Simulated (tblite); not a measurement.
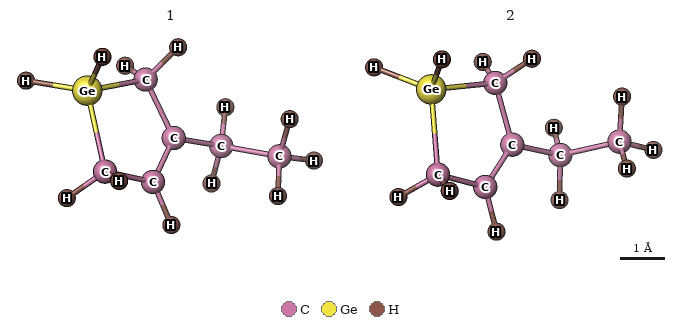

Two geometries of C6H12Ge, drawn at one scale. One is the start of a relaxation, the other its converged end. The picture is a ball-and-stick view, seen from a free direction.

Level of theory: GFN2-xTB geometry optimisation, gas phase in tblite. 

Which geometry has the lower energy?

Answer. Structure 2 is the relaxed one. The largest moves after the best rigid fit, 0.70 Å, are those of H atoms. Largest moves by element: H 0.70 Å, C 0.35 Å, Ge 0.11 Å. Among the contacts that change: Ge–H 1.563 → 1.506 Å, C–Ge 1.933 → 1.979 Å, Ge–H 1.542 → 1.505 Å, C–H 1.117 → 1.091 Å. Among the angles between lasting bonds that change: H–Ge–H 115.8° → 106.3°, H–C–H 111.3° → 106.8°, C–Ge–H 111.1° → 114.9°. Among other motions, torsion angles change about C–C by about 35°. The energy falls by 0.278 eV in 85 geometry steps.

The GFN2-xTB geometry optimisation behind this (19 atoms in its input) took 0.47 s of wall time on one thread of Arm Neoverse V2, with a peak memory of 0.18 GiB. The host was shared with other jobs, which can slow a run.
